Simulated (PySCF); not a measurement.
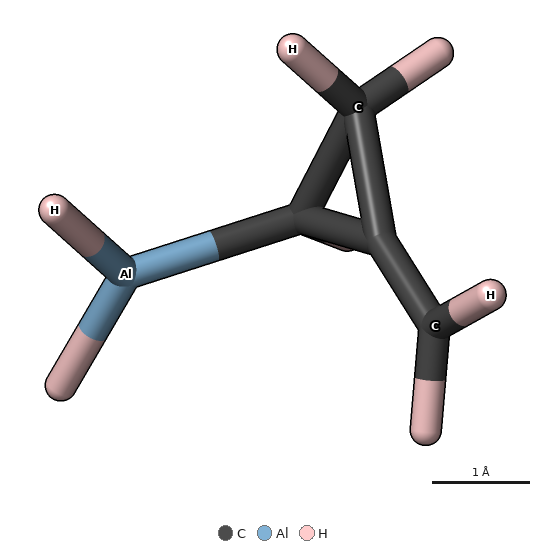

Fig. 1: The structure as given in the input (stick view, seen at a tilt). Sticks mark near contacts.

## Run report: C4H7Al, NMR shielding calculation

C4H7Al, computed with GIAO PBE/pcSseg-2 NMR shielding, non-relativistic, gas phase (PySCF 2.14.0).

The geometry comes from this level: PBE0-D3(BJ)/def2-SVP. Figures and captions count atoms from 1; the log counts them from 0 in places.

## The input
```
{"job": {"kind": "nmr", "xc": "PBE", "basis": "pcSseg-2", "pop": false}, "charge": 0, "multiplicity": 1}
C     -1.282078     1.447281    -0.119639
C     -0.756038     0.230710    -0.058500
C     -0.735495    -1.082546     0.564720
C      0.248015    -0.721472    -0.567912
Al     2.026592    -0.093625    -0.099912
H     -0.936112     2.180838    -0.854093
H     -2.091797     1.744824     0.552611
H     -1.550272    -1.772154     0.317687
H     -0.346857    -1.195401     1.584291
H      0.037266    -1.161366    -1.551653
H      3.095492     0.266389    -1.221855
H      2.330618     0.127962     1.445824
```

The first line tells a small driver script what to run in PySCF; the rest is the geometry in Å.

Launch command:
```bash
OMP_NUM_THREADS=1 python <driver script> task.json out
```

## The program's output
```
coarse grid: 10312 points
cycle   1  E = -398.6013387580  dE =  3.499e-01  |g| = 5.511e-01  |ddm| = 2.547e+00
cycle   2  E = -398.4335826653  dE =  1.678e-01  |g| = 9.300e-01  |ddm| = 1.284e+00
cycle   3  E = -398.6807374937  dE = -2.472e-01  |g| = 1.561e-01  |ddm| = 9.808e-01
cycle   4  E = -398.6852400150  dE = -4.503e-03  |g| = 9.361e-02  |ddm| = 1.931e-01
cycle   5  E = -398.6874538337  dE = -2.214e-03  |g| = 2.224e-02  |ddm| = 8.659e-02
cycle   6  E = -398.6875800342  dE = -1.262e-04  |g| = 1.081e-02  |ddm| = 3.228e-02
cycle   7  E = -398.6876101247  dE = -3.009e-05  |g| = 9.546e-04  |ddm| = 1.091e-02
cycle   8  E = -398.6876102963  dE = -1.717e-07  |g| = 5.377e-04  |ddm| = 1.535e-03
final grid: 94328 points
cycle   9  E = -398.6974985095  dE = -8.578e-05  |g| = 1.097e-02  |ddm| = 6.968e-02
cycle  10  E = -398.6974294208  dE =  6.909e-05  |g| = 1.906e-02  |ddm| = 2.406e-02
cycle  11  E = -398.6975272962  dE = -9.788e-05  |g| = 3.806e-03  |ddm| = 1.685e-02
cycle  12  E = -398.6975309609  dE = -3.665e-06  |g| = 6.052e-04  |ddm| = 2.809e-03
cycle  13  E = -398.6975310656  dE = -1.047e-07  |g| = 1.736e-04  |ddm| = 9.577e-04
cycle  14  E = -398.6975310731  dE = -7.473e-09  |g| = 7.585e-05  |ddm| = 2.782e-04
cycle  15  E = -398.6975310744  dE = -1.366e-09  |g| = 1.314e-05  |ddm| = 7.604e-05
cycle  16  E = -398.6975310745  dE = -3.638e-11  |g| = 3.586e-06  |ddm| = 1.532e-05
```

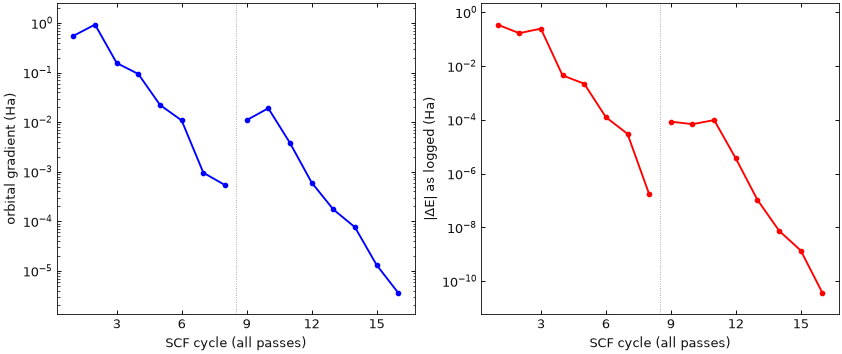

Fig. 2: Convergence of the self-consistent field: orbital gradient and size of the energy change against the SCF cycle. The dotted line marks the change from a coarse to the final integration grid. The first 8 cycles use a coarse grid, the final grid takes over at cycle 9, and the field converges after 16 cycles in all.

```
converged SCF energy = -398.6975310745

GIAO shielding tensors (ppm)
atom      isotropic    diamagn.    paramagn.     s11        s22        s33       span
  0 C       69.630     254.181    -184.551    -27.796     80.611    156.075    183.871
  1 C       37.289     257.791    -220.502    -51.268    -17.658    180.792    232.060
  2 C      166.670     246.227     -79.557    142.602    156.442    200.965     58.363
  3 C      164.816     252.543     -87.727    119.300    166.110    209.038     89.738
  4 Al     280.109     793.894    -513.785    222.885    265.838    351.603    128.718
  5 H       25.662      31.216      -5.554     23.439     23.899     29.649      6.210
  6 H       25.439      30.550      -5.111     23.167     23.835     29.314      6.146
  7 H       29.596      29.189       0.407     24.829     26.118     37.840     13.011
  8 H       29.719      29.904      -0.185     24.809     26.975     37.374     12.565
  9 H       29.863      30.715      -0.852     25.081     26.325     38.184     13.103
 10 H       25.758      28.477      -2.719     23.148     23.958     30.168      7.020
 11 H       26.562      28.867      -2.304     24.349     25.037     30.300      5.951
```

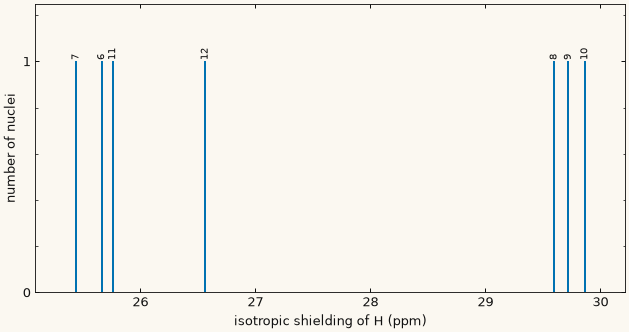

Fig. 3: Isotropic shieldings of the hydrogen nuclei in this fixed geometry, labelled by atom number; shielding grows to the right, so chemical shift grows to the left. The least shielded is H7 (25.4 ppm), the most shielded H10 (29.9 ppm).

## Results in brief

| quantity | value |
| --- | --- |
| outcome | converged |
| total energy | −398.697531 hartree |
| HOMO | −6.07 eV |
| LUMO | −2.10 eV |
| dipole moment | 0.88 D |
| isotropic shielding, C | 37.3 to 166.7 ppm |
| isotropic shielding, Al | 280.1 ppm |
| isotropic shielding, H | 25.4 to 29.9 ppm |
| hardware | 1 CPU thread, shared host |
| wall time | 64 s |
| peak memory | 0.87 GiB |

Hardware used: one thread of Arm Neoverse V1. The machine was shared with other jobs.
